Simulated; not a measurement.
## Nb2N: single-point calculation

- system: Nb2N (slab, 6 atoms in the cell)
- method: DFT, PBE, dispersion d3bj, plane waves, PAW, PAW set soft_1, no spin polarisation

Some settings of this run were made unusual or wrong on purpose.

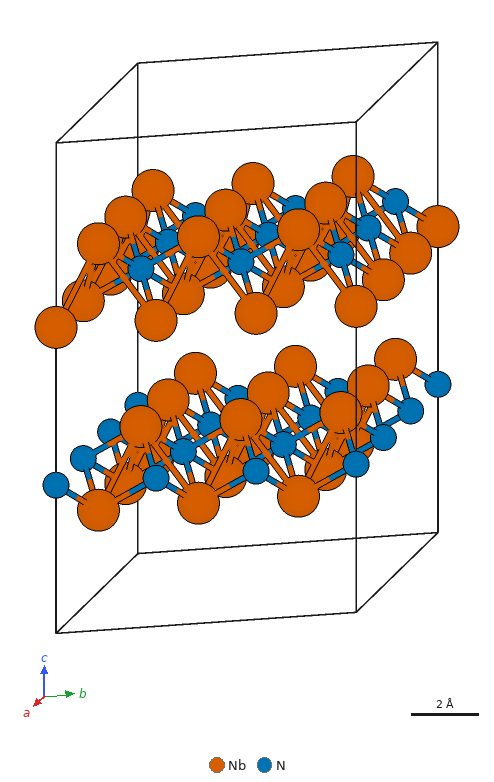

Fig. 1: The structure as given in the input (ball-and-stick view of the 3 × 3 repeat of the cell, with the vacuum cut short, seen slightly off an axis).

**Input**
```yaml
crystal:
  lattice:
    - [3.1149508251, 0.0, 0.0]
    - [-1.5574754126, 2.6976265461, 0.0]
    - [0.0, 0.0, 22.0289403215]
  atoms:
    - { symbol: Nb, position: [0.3333333333, 0.6666666667, 0.3070719727] }
    - { symbol: Nb, position: [0.6666666667, 0.3333333333, 0.2042767348] }
    - { symbol: "N", position: [0.0, 0.0, 0.2556743537] }
    - { symbol: Nb, position: [0.6666666667, 1.3333333333, 0.5823675644] }
    - { symbol: Nb, position: [1.0, 1.0, 0.4795723265] }
    - { symbol: "N", position: [0.3333333333, 0.6666666667, 0.5309699455] }
basis:
  ecutwfc: 420
kpoints:
  mp_grid: { grid: [1, 1, 1] }
hamiltonian:
  xc: pbe
  pseudopotentials: { kind: paw, paw: { folder: soft_1 } }
  dispersion: d3bj
scf:
  occupations: { method: gaussian, width: 0.1 }
  max_iter: 100
output:
  forces: true
  eigenvalues: true
efield:
  axis: 3
  dipole_correction: true
  ramp_width: 0.04
```

Run on 1 thread of Intel Xeon (Granite Rapids), 32 GiB of memory available, shared host.

Command:
```bash
dft run input.yaml --threads 1 --pin off --max-ram 3072MiB --backend cpu --events-out ev --progress --plain --runs-dir out
```

**What the program printed**
```
Engine: dft, x86_64-unknown-linux-gnu
Pseudopotentials: kind: paw
Pseudopotential: Nb, paw, valence charge 13, recommended cutoff 420 eV (normal), [file]
Pseudopotential: N, paw, valence charge 5, recommended cutoff 420 eV (normal), [file]
Functional definition: PBE
  parameter kappa = 0.804
  parameter beta = 0.06672455060314922
  exchange = pbe_x(kappa = kappa, mu = beta*pi^2/3)
  correlation = pbe_c(beta = beta)
Crystal: 6 atoms, lattice volume = 185.109 Å³
Basis set: ecut = 420 eV, 3577 PW (Γ), exchange–correlation on 48×48×300 points (8 copies of the dense FFT grid, shifted against one another)
Bands: 38, of which v1, the nominal top of the filled ones, is band 31 counted from 1 (30 counted from 0)
Symmetry: 6 space group operations
k-points: 1
Non-local potential: Nb, projectors of the file, l = 0: 3, l = 1: 2, l = 2: 2, l = 3: 1
Non-local potential: N, projectors of the file, l = 0: 2, l = 1: 2, l = 2: 1
PAW form: soft (Blöchl's): semilocal exchange-correlation on the pseudo side does not see the compensation charge
PAW one-centre angular grid: Nb, 590 points (default); XC on 64 Gauss nodes
PAW one-centre angular grid: N, 110 points (default); XC on 64 Gauss nodes
Initial density: superposition of atomic densities (neutral atoms: chi_scale 0, normalization atom)
Initial wavefunctions: pseudopotential atomic-orbital guess
Functional: x = pbe(κ = 0.804, μ = 0.2195149727645171), c = pbe(β = 0.06672455060314922)
SCF iter   1: F=—  HF=-18985.554536 eV  |F-HF|=—  |Δ(HF+E_count)|=         —  Δρ=1.11e-1  dr2=3.48e1  ethr=3.10e-3  p=-0.000 e·Å  D=-6.96e-9 V/Å  ΔV_dip=0.00 eV  dr2_dipole=7.37e-8  V_vac-E_F(+/−)=6.50/6.50 eV  ⟨swp⟩=9.0  Hψ=206  notcnv=0
efield: sawtooth ramp at fractional position 0.8733 (placed from the atoms, in the widest stretch of the axis that holds none; the zero of the levels goes with the place), width 0.0400; the density the first Hamiltonian is built on has a dipole p = -0.000 e·Å; the dipole correction subtracts the counter field D = -6.96e-9 V/Å, which shifts the + side's vacuum level by +0.00 eV against the − side's; the planar-averaged density in the ramp window peaks in size at 3.3e-6 e/Å³
preconditioner: auto → none  [insulator: Δε(μ)=0.625 eV  Ē_g=7.600 eV  σ=0.100 eV  W_gap=1.00  n_scr=14 (ndim 8)  ℏωp=14.9 eV  f_vac=0.434  D(μ)=0.00/eV (n_scr^D=0)  ε∞_Penn≈4.9]
SCF iter   2: F=—  HF=-19003.398674 eV  |F-HF|=—  |Δ(HF+E_count)|=    1.78e1  Δρ=1.74e-1  dr2=5.33e2  ethr=3.10e-3  p=0.000 e·Å  D=1.90e-4 V/Å  ΔV_dip=-0.00 eV  dr2_dipole=1.14e-3  V_vac-E_F(+/−)=0.71/0.71 eV  ⟨swp⟩=5.0  Hψ=122  notcnv=0  defer=1  recentre
preconditioner: auto → LDOS  [insulator: Δε(μ)=0.143 eV  Ē_g=5.617 eV  σ=0.100 eV  W_gap=0.64  n_scr=14 (ndim 8)  ℏωp=14.9 eV  f_vac=0.443  D(μ)=24.98/eV (n_scr^D=412)  ε∞_Penn≈8.1  β→1.0]
SCF iter   3: F=—  HF=-18979.727093 eV  |F-HF|=—  |Δ(HF+E_count)|=    2.37e1  Δρ=6.09e-2  dr2=9.53e0  ethr=3.10e-3  p=-0.000 e·Å  D=-3.26e-5 V/Å  ΔV_dip=0.00 eV  dr2_dipole=2.25e-5  V_vac-E_F(+/−)=6.15/6.15 eV  ⟨swp⟩=4.0  Hψ=109  notcnv=0  defer=2
SCF iter   4: F=—  HF=-18977.791447 eV  |F-HF|=—  |Δ(HF+E_count)|=    1.94e0  Δρ=2.27e-2  dr2=1.66e0  ethr=3.10e-3  p=-0.000 e·Å  D=-8.17e-5 V/Å  ΔV_dip=0.00 eV  dr2_dipole=5.24e-4  V_vac-E_F(+/−)=6.57/6.57 eV  ⟨swp⟩=5.0  Hψ=90  notcnv=0  defer=1
SCF iter   5: F=—  HF=-18977.826462 eV  |F-HF|=—  |Δ(HF+E_count)|=   3.50e-2  Δρ=1.81e-2  dr2=5.43e0  ethr=2.67e-3  p=-0.000 e·Å  D=-1.17e-4 V/Å  ΔV_dip=0.00 eV  dr2_dipole=1.03e-3  V_vac-E_F(+/−)=6.29/6.28 eV  ⟨swp⟩=3.0  Hψ=69  notcnv=0  recentre
SCF iter   6: F=—  HF=-18977.762189 eV  |F-HF|=—  |Δ(HF+E_count)|=   6.43e-2  Δρ=8.58e-3  dr2=9.41e-1  ethr=2.67e-3  p=-0.000 e·Å  D=-8.79e-5 V/Å  ΔV_dip=0.00 eV  dr2_dipole=6.53e-5  V_vac-E_F(+/−)=6.61/6.61 eV  ⟨swp⟩=2.0  Hψ=44  notcnv=0
SCF iter   7: F=—  HF=-18977.756386 eV  |F-HF|=—  |Δ(HF+E_count)|=   5.80e-3  Δρ=3.13e-3  dr2=9.92e-2  ethr=1.52e-3  p=-0.000 e·Å  D=-1.08e-5 V/Å  ΔV_dip=0.00 eV  dr2_dipole=1.88e-5  V_vac-E_F(+/−)=6.57/6.57 eV  ⟨swp⟩=2.0  Hψ=39  notcnv=0
SCF iter   8: F=—  HF=-18977.751250 eV  |F-HF|=—  |Δ(HF+E_count)|=   5.14e-3  Δρ=2.50e-3  dr2=1.14e-1  ethr=1.60e-4  p=-0.000 e·Å  D=-1.09e-4 V/Å  ΔV_dip=0.00 eV  dr2_dipole=5.36e-6  V_vac-E_F(+/−)=6.51/6.51 eV  ⟨swp⟩=2.0  Hψ=67  notcnv=0
SCF iter   9: F=—  HF=-18977.749938 eV  |F-HF|=—  |Δ(HF+E_count)|=   1.31e-3  Δρ=7.41e-4  dr2=7.73e-3  ethr=1.60e-4  p=0.000 e·Å  D=7.14e-5 V/Å  ΔV_dip=-0.00 eV  dr2_dipole=2.96e-5  V_vac-E_F(+/−)=6.52/6.52 eV  ⟨swp⟩=1.0  Hψ=46  notcnv=0
SCF iter  10: F=—  HF=-18977.749999 eV  |F-HF|=—  |Δ(HF+E_count)|=   6.09e-5  Δρ=3.68e-4  dr2=2.06e-3  ethr=1.25e-5  p=-0.000 e·Å  D=-1.53e-4 V/Å  ΔV_dip=0.00 eV  dr2_dipole=2.10e-4  V_vac-E_F(+/−)=6.52/6.52 eV  ⟨swp⟩=1.0  Hψ=38  notcnv=0
SCF iter  11: F=—  HF=-18977.750032 eV  |F-HF|=—  |Δ(HF+E_count)|=   3.24e-5  Δρ=1.66e-4  dr2=3.41e-4  ethr=3.32e-6  p=-0.000 e·Å  D=-7.58e-5 V/Å  ΔV_dip=0.00 eV  dr2_dipole=3.81e-5  V_vac-E_F(+/−)=6.52/6.52 eV  ⟨swp⟩=1.0  Hψ=38  notcnv=0
SCF iter  12: F=—  HF=-18977.750053 eV  |F-HF|=—  |Δ(HF+E_count)|=   2.17e-5  Δρ=5.80e-5  dr2=3.03e-5  ethr=5.49e-7  p=-0.000 e·Å  D=-1.24e-5 V/Å  ΔV_dip=0.00 eV  dr2_dipole=6.66e-7  V_vac-E_F(+/−)=6.52/6.52 eV  ⟨swp⟩=2.0  Hψ=40  notcnv=0
SCF iter  13: F=—  HF=-18977.750090 eV  |F-HF|=—  |Δ(HF+E_count)|=   3.68e-5  Δρ=3.85e-5  dr2=9.26e-6  ethr=4.89e-8  p=-0.000 e·Å  D=-1.15e-5 V/Å  ΔV_dip=0.00 eV  dr2_dipole=1.04e-7  V_vac-E_F(+/−)=6.52/6.52 eV  ⟨swp⟩=2.0  Hψ=53  notcnv=0
SCF iter  14: F=—  HF=-18977.750091 eV  |F-HF|=—  |Δ(HF+E_count)|=   6.57e-7  Δρ=1.53e-5  dr2=1.84e-6  ethr=1.49e-8  p=-0.000 e·Å  D=-9.62e-6 V/Å  ΔV_dip=0.00 eV  dr2_dipole=2.03e-8  V_vac-E_F(+/−)=6.52/6.52 eV  ⟨swp⟩=2.0  Hψ=59  notcnv=0
SCF iter  15: F=—  HF=-18977.750091 eV  |F-HF|=—  |Δ(HF+E_count)|=   1.70e-7  Δρ=8.91e-6  dr2=6.60e-7  ethr=2.96e-9  p=-0.000 e·Å  D=-2.65e-6 V/Å  ΔV_dip=0.00 eV  dr2_dipole=4.86e-8  V_vac-E_F(+/−)=6.52/6.52 eV  ⟨swp⟩=2.0  Hψ=52  notcnv=0
SCF iter  16: F=—  HF=-18977.750091 eV  |F-HF|=—  |Δ(HF+E_count)|=   5.55e-8  Δρ=5.09e-6  dr2=1.93e-7  ethr=1.07e-9  p=-0.000 e·Å  D=-1.08e-6 V/Å  ΔV_dip=0.00 eV  dr2_dipole=5.24e-10  V_vac-E_F(+/−)=6.52/6.52 eV  ⟨swp⟩=2.0  Hψ=55  notcnv=0
SCF iter  17: F=-18977.750091 eV  HF=-18977.750091 eV  |F-HF|=5.38e-8  |Δ(HF+E_count)|=   1.16e-8  Δρ=2.56e-6  dr2=6.15e-8  ethr=1.61e-10  p=-0.000 e·Å  D=-8.78e-7 V/Å  ΔV_dip=0.00 eV  dr2_dipole=8.19e-10  V_vac-E_F(+/−)=6.52/6.52 eV  ⟨swp⟩=15.0  Hψ=163  notcnv=0
SCF 1 converged in 17 iterations: F = -18977.750091 eV  dr2 = 6.15e-8
  greatest PAW one-centre occupation: 0.998 electrons in one spin orbital (limit 2), on the Nb atom at site 1 (counted from 0), in its partial waves of l = 0
```

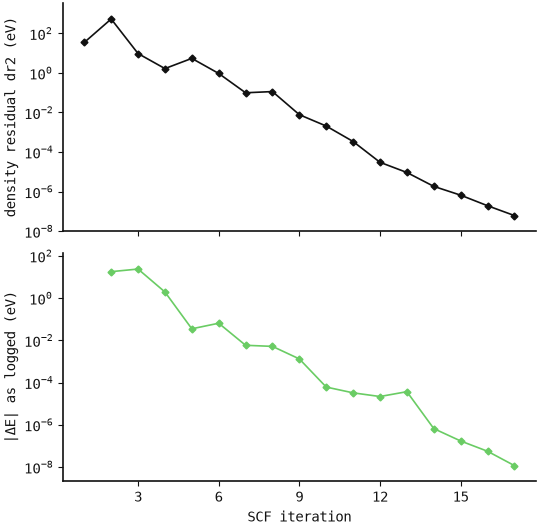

Fig. 2: Convergence of the self-consistent field: density residual dr2 and size of the energy change against the SCF iteration. The residual falls unevenly and jumps up by a factor of two or more 2 times on the way down.

```
SCF converged after 17 iterations
Free energy (F): -18977.750091 eV
Harris-Foulkes:  -18977.750091 eV  (|F-HF|=5.38e-8)
Internal energy: -18977.629507 eV  (E = F + TS)
E sigma→0 (E₀):  -18977.689799 eV
Entropy (-TS):   -0.120584 eV (-20.097 meV/atom)
Fermi energy:    4.348262 eV
Dipole field:    D = -0.000041 V/Å  (p = -0.000042 e·Å, saw-weighted, corrected)
Work function:   Φ+ = 6.5161 eV   Φ− = 6.5153 eV
Levels:          The Fermi level and band energies are counted from a zero that moves with the ramp; work functions are not
--- Per-component energies (eV) ---
  E_band       = -1043.888164
  E_kinetic    = 1748.334038
  E_local      = -41429.843228  (includes V_loc(G=0)·N_el)
  E_nonlocal   = 455.543006
  E_hartree    = 19824.902186
  E_xc         = -782.650803
  E_vxc        = -954.218837  (∫ρ·V_xc dr)
  E_paw        = -12585.058151  (= ΣΔE_a)
  E_vpaw       = -513.537948  (= ΣTr[D̂ρ^β])
  E_aug_tail   = 0.001791  (compensation charges beyond the density's cutoff)
  E_efield     = 0.000000  (sawtooth field / dipole correction)
  E_vefield    = 0.000000  (∫n·V_field dr)
  E_ewald      = 13793.427336
  E_disp       = -2.285682  (pairwise vdW)
  E_smearing   = -0.120584  (= −TS)
  E_closure    = -0.000000  (closes the sum)
  Σ components = -18977.750091   (vs F -18977.750091, Δ=0.00e0)
--- Forces (eV/Å), atoms counted from 1 ---
  atom   1  Nb    -0.00000000     0.00000000    -6.58574829
  atom   2  Nb     0.00000000    -0.00000000     7.26189398
  atom   3  N      0.00000000    -0.00000000     0.83702362
  atom   4  Nb    -0.00000000     0.00000000    -7.26195149
  atom   5  Nb     0.00000000    -0.00000000     6.58579198
  atom   6  N     -0.00000000     0.00000000    -0.83702865
  max |Σ_I F_I| component: 1.88e-5 eV/Å
--- Band table (eV) ---
  k-point 0: bands = ["-50.4475", "-50.4475", "-50.0832", "-50.0826", "-27.2577", "-27.2546", "-26.1890", "-26.1776", "-26.0409", "-26.0409", "-26.0409", "-26.0409", "-25.8191", "-25.8191", "-25.8186", "-25.8186", "-11.5822", "-11.5764", "-2.7179", "-2.7039", "-1.5296", "-1.5296", "-1.5279", "-1.5279", "3.1306", "3.8298", "4.1880", "4.2255", "4.2255", "4.2427", "4.2427", "4.4239", "4.4443", "6.1823", "6.1823", "6.1998", "6.1998", "6.4571"]
```

**Outcome**

- outcome: converged
- electrons treated: 62
- free energy: −18977.7501 eV
- Fermi energy: 4.348 eV
- gap on the k-point mesh: 0.18 eV
- largest force (length of the vector): 7.262 eV/Å
- wall time: 1.4 s
- peak memory: 0.36 GiB

**What went wrong**

The input was spoiled on purpose: one k-point for a small cell (`kpoints.mp_grid.grid`). One point cannot sample the zone of a small cell. The program still converged, but the numbers can't be taken as results for the intended system.
